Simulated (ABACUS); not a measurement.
## Geometry relaxation, with input and output: PbHNO$_{4}$ (part 1 of 3)

- system: PbHNO$_{4}$ (7 atoms in the cell)
- method: Kohn-Sham DFT of a periodic cell, PBE, PseudoDojo NC SR 0.4.1 PBE standard (ABACUS 3.10.1)

The structure was built on a prototype by a generator; it need not be a known phase. The run did not end well. It belongs to a series of runs on one base structure; here: strain_along_c = -0.06.

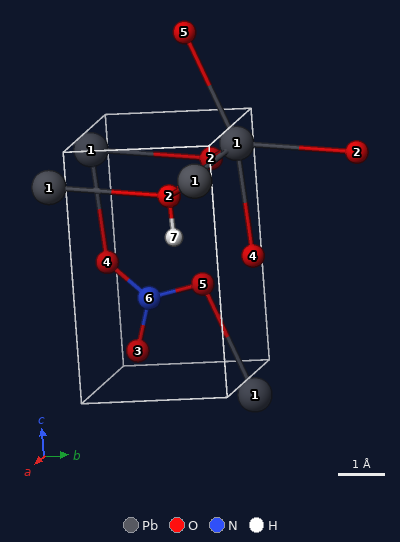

**Figure 1.** The structure as given in the input (ball-and-stick view of the cell of the calculation, seen slightly off an axis; bonded neighbours outside the cell are drawn too; atoms are numbered from 1 in the order of the input). An atom can appear more than once, as a periodic image.

Input file:
```python
"""Relaxation by an ASE optimiser with ABACUS as a small file-based calculator."""
import re
import subprocess
import spglib
from ase import Atoms
import numpy as np
from ase.calculators.calculator import Calculator, all_changes
from ase.io import read
from ase.optimize import LBFGS
from ase.stress import full_3x3_to_voigt_6_stress
from ase.units import Bohr, GPa

atoms = read("HPbNO4.cif")
cell, frac, numbers = spglib.standardize_cell((atoms.cell[:], atoms.get_scaled_positions(), atoms.numbers), to_primitive=True, symprec=1e-4)
atoms = Atoms(numbers=numbers, cell=cell, scaled_positions=frac, pbc=True)  # the primitive cell
atoms = atoms[(-atoms.numbers).argsort(kind="stable")]  # ABACUS lists atoms element by element
pseudo = {'Pb': 'Pb.upf', 'O': 'O.upf', 'N': 'N.upf', 'H': 'H.upf'}
orbital = {'Pb': 'Pb_confined-atom_8au_2s2p2d.orb', 'O': 'O_confined-atom_6au_2s2p1d.orb', 'N': 'N_confined-atom_6au_2s2p1d.orb', 'H': 'H_confined-atom_6au_2s1p.orb'}
magmoms = None
kmesh = [5, 5, 4]
params = {
    'suffix': 'HPbNO4',
    'calculation': 'scf',
    'basis_type': 'lcao',
    'pseudo_dir': './',
    'orbital_dir': './',
    'symmetry': 1,
    'dft_functional': 'pbe',
    'ecutwfc': 100,
    'pseudo_rcut': 7,
    'nspin': 1,
    'nbands': 27,
    'ks_solver': 'genelpa',
    'smearing_method': 'fd',
    'smearing_sigma': 0.00367493,
    'scf_thr': 1e-07,
    'scf_nmax': 100,
    'mixing_type': 'broyden',
    'mixing_beta': 0.7,
    'cal_force': 1,
    'cal_stress': 1,
    'out_mul': 1,
}


def write_input(atoms):
    symbols = atoms.get_chemical_symbols()
    elements = list(dict.fromkeys(symbols))
    lines = ["ATOMIC_SPECIES"] + [f"{e} {atoms.get_masses()[symbols.index(e)]:.4f} {pseudo[e]}" for e in elements]
    if orbital:
        lines += ["", "NUMERICAL_ORBITAL"] + [orbital[e] for e in elements]
    lines += ["", "LATTICE_CONSTANT", f"{1 / Bohr:.10f}", "", "LATTICE_VECTORS"]
    lines += [" ".join(f"{x:.10f}" for x in v) for v in atoms.cell]
    lines += ["", "ATOMIC_POSITIONS", "Direct"]
    for e in elements:
        lines += ["", e, "0.0", str(symbols.count(e))]
        for i, p in enumerate(atoms.get_scaled_positions(wrap=False)):
            if symbols[i] == e:
                mag = "" if magmoms is None else " mag " + " ".join(str(x) for x in (magmoms[i] if isinstance(magmoms[i], list) else [magmoms[i]]))
                lines.append(" ".join(f"{x:.10f}" for x in p) + " 1 1 1" + mag)
    open("STRU", "w").write("\n".join(lines) + "\n")
    open("KPT", "w").write("K_POINTS\n0\nGamma\n%d %d %d 0 0 0\n" % tuple(kmesh))
    open("INPUT", "w").write("INPUT_PARAMETERS\n" + "".join(f"{k:<20s}{v}\n" for k, v in params.items()))


class Abacus(Calculator):
    implemented_properties = ["energy", "free_energy", "forces", "stress"]

    def calculate(self, atoms=None, properties=("energy",), system_changes=all_changes):
        super().calculate(atoms, properties, system_changes)
        write_input(self.atoms)
        subprocess.run(['mpirun', '-np', '4', 'abacus'], check=True)
        log = open("OUT.HPbNO4/running_scf.log").read()
        if "charge density convergence is achieved" not in log:
            raise RuntimeError("SCF not converged")
        rows = lambda title, n: np.array([l.split()[-3:] for l in log.split(title)[-1].split("\n")[2:2 + n]], float)
        energy = float(re.findall(r"FINAL_ETOT_IS (\S+)", log)[-1])
        stress = -rows("TOTAL-STRESS", 3) / 10 * GPa  # ABACUS prints kbar, compression positive
        self.results = dict(energy=energy, free_energy=energy, forces=rows("TOTAL-FORCE", len(self.atoms)), stress=full_3x3_to_voigt_6_stress(stress))


atoms.calc = Abacus()
opt = LBFGS(atoms, logfile="opt.log", trajectory="relax.traj")
print("optimiser converged:", opt.run(fmax=0.02, steps=60))
```

File HPbNO4.cif:
```
data_HPbNO4
_cell_length_a 4.18136571
_cell_length_b 4.31494261
_cell_length_c 6.32532488
_cell_angle_alpha 72.96527953
_cell_angle_beta 73.29262428
_cell_angle_gamma 62.61358681
_space_group_name_H-M_alt 'P1'
_space_group_name_Hall 'P 1'
_space_group_IT_number 1
loop_
_space_group_symop_operation_xyz
'x,y,z'
loop_
_atom_site_label
_atom_site_type_symbol
_atom_site_symmetry_multiplicity
_atom_site_Wyckoff_symbol
_atom_site_fract_x
_atom_site_fract_y
_atom_site_fract_z
_atom_site_occupancy
H1 H 1 a 0.8914500000 0.6820200000 0.6279600000 1
Pb1 Pb 1 a 0.1442600000 0.9287200000 0.8835200000 1
N1 N 1 a 0.2567000000 0.2886100000 0.3017100000 1
O1 O 1 a 0.8310800000 0.6505600000 0.7840500000 1
O2 O 1 a 0.3869400000 0.2238000000 0.1129500000 1
O3 O 1 a 0.3110400000 0.0357600000 0.4585600000 1
O4 O 1 a 0.0772600000 0.6063300000 0.3227500000 1
```

File INPUT:
```
INPUT_PARAMETERS
suffix              HPbNO4
calculation         scf
basis_type          lcao
pseudo_dir          ./
orbital_dir         ./
symmetry            1
dft_functional      pbe
ecutwfc             100
pseudo_rcut         7
nspin               1
nbands              27
ks_solver           genelpa
smearing_method     fd
smearing_sigma      0.00367493
scf_thr             1e-07
scf_nmax            100
mixing_type         broyden
mixing_beta         0.7
cal_force           1
cal_stress          1
out_mul             1
```

File STRU:
```
ATOMIC_SPECIES
Pb 207.2000 Pb.upf
O 15.9990 O.upf
N 14.0070 N.upf
H 1.0080 H.upf

NUMERICAL_ORBITAL
Pb_confined-atom_8au_2s2p2d.orb
O_confined-atom_6au_2s2p1d.orb
N_confined-atom_6au_2s2p1d.orb
H_confined-atom_6au_2s1p.orb

LATTICE_CONSTANT
1.8897261258

LATTICE_VECTORS
4.1813657100 0.0000000000 0.0000000000
1.9848271724 3.8313432140 0.0000000000
1.8184285500 1.1448650178 5.9491458662

ATOMIC_POSITIONS
Direct

Pb
0.0
1
0.1347433084 0.9497901886 0.8890697030 1 1 1

O
0.0
4
0.8223247938 0.6539810534 0.7906748104 1 1 1
0.4052305277 0.2384314030 0.0945984857 1 1 1
0.3222604260 0.0131289207 0.4579696579 1 1 1
0.0652283639 0.6009934301 0.3353514455 1 1 1

N
0.0
1
0.2626997873 0.2843051857 0.3001802544 1 1 1

H
0.0
1
0.8862427928 0.6751698185 0.6236556429 1 1 1
```

File KPT:
```
K_POINTS
0
Gamma
5 5 4 0 0 0
```

Hardware: 4 threads of AMD EPYC (Zen 3), 200 GiB of memory available, shared host.

Launched with:
```bash
OMP_NUM_THREADS=1 python run_abacus.py > log
```

What the program printed:
```
ABACUS v3.10.1

               Atomic-orbital Based Ab-initio Computation at UStc

 ------------------------------------------------------------------------------------

 READING GENERAL INFORMATION
                           global_out_dir = OUT.HPbNO4/
                           global_in_card = INPUT
                               pseudo_dir = ./
                              orbital_dir = ./
                                    DSIZE = 4
                                    GSIZE = 1

 READING UNITCELL INFORMATION
                                    ntype = 4
                  lattice constant (Bohr) = 1.88973
              lattice constant (Angstrom) = 1

 READING ATOM TYPE 1
                               atom label = Pb
                      L=0, number of zeta = 2
                      L=1, number of zeta = 2
                      L=2, number of zeta = 2
             number of atom for this type = 1

 READING ATOM TYPE 2
                               atom label = O
                      L=0, number of zeta = 2
                      L=1, number of zeta = 2
                      L=2, number of zeta = 1
             number of atom for this type = 4

 READING ATOM TYPE 3
                               atom label = N
                      L=0, number of zeta = 2
                      L=1, number of zeta = 2
                      L=2, number of zeta = 1
             number of atom for this type = 1

 READING ATOM TYPE 4
                               atom label = H
                      L=0, number of zeta = 2
                      L=1, number of zeta = 1
             number of atom for this type = 1

                        TOTAL ATOM NUMBER = 7
DIRECT COORDINATES
    atom                   x                   y                   z     mag                  vx                  vy                  vz
taud_Pb1            0.1344973793        0.9497722378        0.8891186129  0.0000        0.0000000000        0.0000000000        0.0000000000
taud_O1            0.8224453626        0.6534998253        0.7906437679  0.0000        0.0000000000        0.0000000000        0.0000000000
taud_O2            0.4049687098        0.2382674911        0.0945629349  0.0000        0.0000000000        0.0000000000        0.0000000000
taud_O3            0.3218984691        0.0137040517        0.4582679657  0.0000        0.0000000000        0.0000000000        0.0000000000
taud_O4            0.0656296561        0.6013323456        0.3351940673  0.0000        0.0000000000        0.0000000000        0.0000000000
taud_N1            0.2626671382        0.2844900776        0.3001805577  0.0000        0.0000000000        0.0000000000        0.0000000000
taud_H1            0.8866232849        0.6747339709        0.6235320936  0.0000        0.0000000000        0.0000000000        0.0000000000

                          Volume (Bohr^3) = 643.162
                             Volume (A^3) = 95.3067

 Lattice vectors: (Cartesian coordinate: in unit of a_0)
             +4.18137                  +0                  +0
             +1.98483            +3.83134                  +0
             +1.81843            +1.14487            +5.94915
 Reciprocal vectors: (Cartesian coordinate: in unit of 2 pi/a_0)
            +0.239156           -0.123895          -0.0492585
                   -0           +0.261005          -0.0502283
                   +0                  -0           +0.168091
 The esolver type has been set to : ksdft_lcao

                PAO radial cut off (Bohr) = 7

 Read in pseudopotential file is Pb.upf
                     pseudopotential type = NC
          exchange-correlation functional = PBE
                 nonlocal core correction = 1
                        valence electrons = 14
                                     lmax = 2
                           number of zeta = 3
                     number of projectors = 6
                           L of projector = 0
                           L of projector = 0
                           L of projector = 1
                           L of projector = 1
                           L of projector = 2
                           L of projector = 2
                PAO radial cut off (Bohr) = 7

 Read in pseudopotential file is O.upf
                     pseudopotential type = NC
          exchange-correlation functional = PBE
                 nonlocal core correction = 1
                        valence electrons = 6
                                     lmax = 2
                           number of zeta = 2
                     number of projectors = 5
                           L of projector = 0
                           L of projector = 0
                           L of projector = 1
                           L of projector = 1
                           L of projector = 2
                PAO radial cut off (Bohr) = 7

 Read in pseudopotential file is N.upf
                     pseudopotential type = NC
          exchange-correlation functional = PBE
                 nonlocal core correction = 1
                        valence electrons = 5
                                     lmax = 1
                           number of zeta = 2
                     number of projectors = 4
                           L of projector = 0
                           L of projector = 0
                           L of projector = 1
                           L of projector = 1
                PAO radial cut off (Bohr) = 7

 Read in pseudopotential file is H.upf
                     pseudopotential type = NC
          exchange-correlation functional = PBE
                 nonlocal core correction = 0
                        valence electrons = 1
                                     lmax = 1
                           number of zeta = 1
                     number of projectors = 3
                           L of projector = 0
                           L of projector = 0
                           L of projector = 1
     initial pseudo atomic orbital number = 30

 SETUP THE ELECTRONS NUMBER
            electron number of element Pb = 14
      total electron number of element Pb = 14
             electron number of element O = 6
       total electron number of element O = 24
             electron number of element N = 5
       total electron number of element N = 5
             electron number of element H = 1
       total electron number of element H = 1
            AUTOSET number of electrons:  = 44
                           occupied bands = 22
                                   NLOCAL = 88
                                   NBANDS = 27
                                   NBANDS = 27
                                   NLOCAL = 88

%%%%%%%%%%%%%%%%%%%%%%%%%%%%%%%%%%%%%%%%%%%%%%%%%%%%%%%%%%%%%%%%%%%%%%%%%%%%%%%%%%%%%%%%%%%%%%%%%%%%%%%%%%
 Warning: the number of valence electrons in pseudopotential > 4 for Pb: [Xe] 4f14 5d10 6s2 6p2
 Pseudopotentials with additional electrons can yield (more) accurate outcomes, but may be less efficient.
 If you're confident that your chosen pseudopotential is appropriate, you can safely ignore this warning.
%%%%%%%%%%%%%%%%%%%%%%%%%%%%%%%%%%%%%%%%%%%%%%%%%%%%%%%%%%%%%%%%%%%%%%%%%%%%%%%%%%%%%%%%%%%%%%%%%%%%%%%%%%

 SETUP THE PLANE WAVE BASIS
 energy cutoff for charge/potential (unit:Ry) = 400
            fft grid for charge/potential = [ 54, 54, 80 ]
                        fft grid division = [ 3, 3, 4 ]
        big fft grid for charge/potential = [ 18, 18, 20 ]
                                     nbxx = 1620
                                     nrxx = 58320

 SETUP PLANE WAVES FOR CHARGE/POTENTIAL
                    number of plane waves = 86867
                         number of sticks = 1821

 PARALLEL PW FOR CHARGE/POTENTIAL
     PROC   COLUMNS(POT)             PW
        1            456          21719
        2            455          21716
        3            455          21716
        4            455          21716
 --------------- sum -------------------
        4           1821          86867
                            number of |g| = 19863
                                  max |g| = 36.1822
                                  min |g| = 0.0706465

----------- Double Check Mixing Parameters Begin ------------
mixing_type: broyden
mixing_beta: 0.7
mixing_gg0: 1
mixing_gg0_min: 0.1
mixing_ndim: 8
----------- Double Check Mixing Parameters End ------------

 LATTICE VECTORS: (CARTESIAN COORDINATE: IN UNIT OF A0)
             +4.18137                  +0                  +0
             +1.98483            +3.83134                  +0
             +1.81843            +1.14487            +5.94915
                       right hand lattice = 1
                                   NORM_A = 4.18137
                                   NORM_B = 4.31494
                                   NORM_C = 6.32532
                           ALPHA (DEGREE) = 72.9653
                           BETA  (DEGREE) = 73.2926
                           GAMMA (DEGREE) = 62.6136

 The lattice vectors have been changed (STRU_SIMPLE.cif)

(for optimal symmetric configuration:)
                             BRAVAIS TYPE = 14
                     BRAVAIS LATTICE NAME = 14. Triclinic cell
                                    ibrav = 14
                                    IBRAV = 14
                                  BRAVAIS = TRICLINIC CELL
                       LATTICE CONSTANT A = 9.08307
                                B/A RATIO = 0.475053
                                C/A RATIO = 0.715927
                               COS(ALPHA) = 0.0108218
                                COS(BETA) = 0.558931
                               COS(GAMMA) = 0.7461
Original cell was already a primitive cell.
                        ROTATION MATRICES = 2
              PURE POINT GROUP OPERATIONS = 1
                   SPACE GROUP OPERATIONS = 1
                              POINT GROUP = C_1
               POINT GROUP IN SPACE GROUP = C_1

 SETUP K-POINTS
                                    nspin = 1
                   Input type of k points = Monkhorst-Pack(Gamma)
                                   nkstot = 100
                       right hand lattice = 1
(for reciprocal lattice: )
                             BRAVAIS TYPE = 14
                     BRAVAIS LATTICE NAME = 14. Triclinic cell
                                    ibrav = 14
                       right hand lattice = 1
(for k-lattice: )
                             BRAVAIS TYPE = 14
                     BRAVAIS LATTICE NAME = 14. Triclinic cell
                                    ibrav = 14
                       right hand lattice = 1
                        ROTATION MATRICES = 2
                               nkstot_ibz = 51
K-POINTS REDUCTION ACCORDING TO SYMMETRY
     IBZ    DIRECT_X    DIRECT_Y    DIRECT_Z  WEIGHT  ibz2bz
       1  0.00000000  0.00000000  0.00000000  0.0100       0
       2  0.20000000  0.00000000  0.00000000  0.0200       1
       3  0.40000000  0.00000000  0.00000000  0.0200       2
       4  0.00000000  0.20000000  0.00000000  0.0200       5
       5  0.20000000  0.20000000  0.00000000  0.0200       6
       6  0.40000000  0.20000000  0.00000000  0.0200       7
       7  0.40000000 -0.20000000  0.00000000  0.0200       8
       8 -0.20000000  0.20000000  0.00000000  0.0200       9
       9  0.00000000  0.40000000  0.00000000  0.0200      10
      10  0.20000000  0.40000000  0.00000000  0.0200      11
      11  0.40000000  0.40000000  0.00000000  0.0200      12
      12 -0.40000000  0.40000000  0.00000000  0.0200      13
      13 -0.20000000  0.40000000  0.00000000  0.0200      14
      14  0.00000000  0.00000000  0.25000000  0.0200      25
      15  0.20000000  0.00000000  0.25000000  0.0200      26
      16  0.40000000  0.00000000  0.25000000  0.0200      27
      17  0.40000000  0.00000000 -0.25000000  0.0200      28
      18 -0.20000000  0.00000000  0.25000000  0.0200      29
      19  0.00000000  0.20000000  0.25000000  0.0200      30
      20  0.20000000  0.20000000  0.25000000  0.0200      31
      21  0.40000000  0.20000000  0.25000000  0.0200      32
      22 -0.40000000  0.20000000  0.25000000  0.0200      33
      23 -0.20000000  0.20000000  0.25000000  0.0200      34
      24  0.00000000  0.40000000  0.25000000  0.0200      35
      25  0.20000000  0.40000000  0.25000000  0.0200      36
      26  0.40000000  0.40000000  0.25000000  0.0200      37
      27 -0.40000000  0.40000000  0.25000000  0.0200      38
      28 -0.20000000  0.40000000  0.25000000  0.0200      39
      29  0.00000000  0.40000000 -0.25000000  0.0200      40
      30  0.20000000 -0.40000000  0.25000000  0.0200      41
[... 21 further k points ...]

                               nkstot now = 51
[... K-POINTS DIRECT COORDINATES: 51 rows ...]

           k-point number in this process = 51
       minimum distributed K point number = 51
[... stars of the k points ...]

[... K-POINTS CARTESIAN COORDINATES: 51 rows ...]

[... K-POINTS DIRECT COORDINATES: 51 rows ...]
```

The PBE relaxation behind this (7 atoms in its input) was stopped at its time limit on 4 MPI ranks of AMD EPYC 7R43 (Zen 3).
